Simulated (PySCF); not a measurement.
## Excited-state calculation of TiCl2O

- system: TiCl2O, SMILES [O]=[Ti]([Cl])[Cl]
- method: TDA (PBE0)/6-31G*, RKS (PySCF 2.14.0)

The geometry comes from this level: GFN2-xTB.

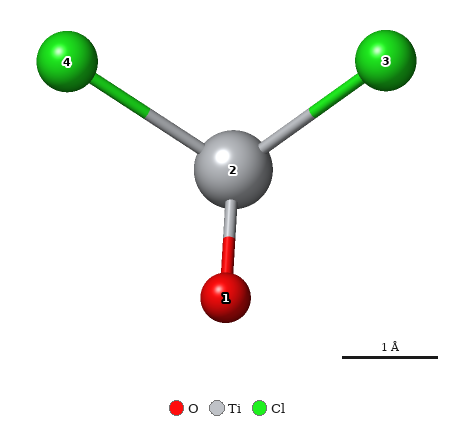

Figure 1. The structure as given in the input (ball-and-stick view, seen at a tilt; atoms are numbered from 1 in the order of the input). Sticks mark near contacts.

Summary

| quantity | value |
| --- | --- |
| outcome | converged |
| total energy | −1844.563608 hartree |
| basis functions | 84 |
| HOMO | −8.83 eV |
| LUMO | −3.38 eV |
| dipole moment | 4.86 D |
| lowest excitation | 3.89 eV |
| hardware | 1 thread of Arm Neoverse V2, 24 GiB of memory available, shared host |
| wall time | 20 s |
| peak memory | 0.29 GiB |

Input file (calc.py)
```python
from pyscf import gto, dft, tdscf

molecule = gto.M(
    atom='mol.xyz',
    basis='6-31g*',
    max_memory=1860,
    spin=0,
    verbose=3,
)

myscf = dft.RKS(molecule, xc='pbe0')
myscf.conv_tol = 1e-10
myscf.grids.level = 1
myscf.kernel()
if not myscf.converged:
    myscf = myscf.newton().run(myscf.mo_coeff, myscf.mo_occ)

energy = myscf.e_tot
print('E(%s) = %.9f' % ('PBE0', energy))

td = myscf.TDA()
td.nstates = 3
td.kernel()
td.analyze()
roots = td.e * 27.211386
osc = td.oscillator_strength()
print('state   eV      nm      f')
for i, (w, f) in enumerate(zip(roots, osc), 1):
    print('%3d %9.4f %8.1f %9.5f' % (i, w, 1239.842 / w, f))
```

File mol.xyz
```
4

O      0.490740     1.100600     1.067260
Ti    -0.360310    -0.097950     0.464580
Cl     1.044480    -1.604200    -0.138470
Cl    -1.174910     0.601550    -1.393370
```

Launch command:
```bash
OMP_NUM_THREADS=1 python calc.py
```

Output
```
converged SCF energy = -1844.56360840572
E(PBE0) = -1844.563608406
Excitation energies (eV)
[3.8949407  4.27442348 4.35534856]

** Singlet excitation energies and oscillator strengths **
state   eV      nm      f
  1    3.8949    318.3   0.00058
  2    4.2744    290.1   0.00388
  3    4.3553    284.7   0.00080
```

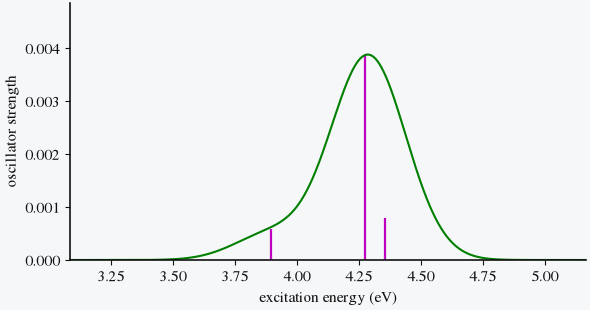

Figure 2. Computed excitations as sticks (degenerate states added up, dark ones marked on the axis), with a Gaussian envelope of 0.35 eV full width at half maximum, scaled to the tallest. Of the 3 states the lowest lies at 3.89 eV (f = 0.001); the strongest line is at 4.27 eV, or 290 nm (f = 0.004).

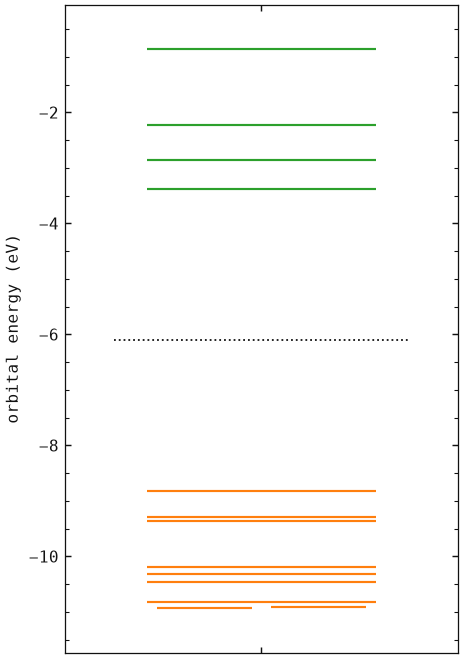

Figure 3. Orbital energies near the frontier; the dotted line parts filled from empty levels, and levels within 0.02 eV of each other stand side by side. Highest filled −8.83 eV, lowest empty −3.38 eV, 5.45 eV apart.
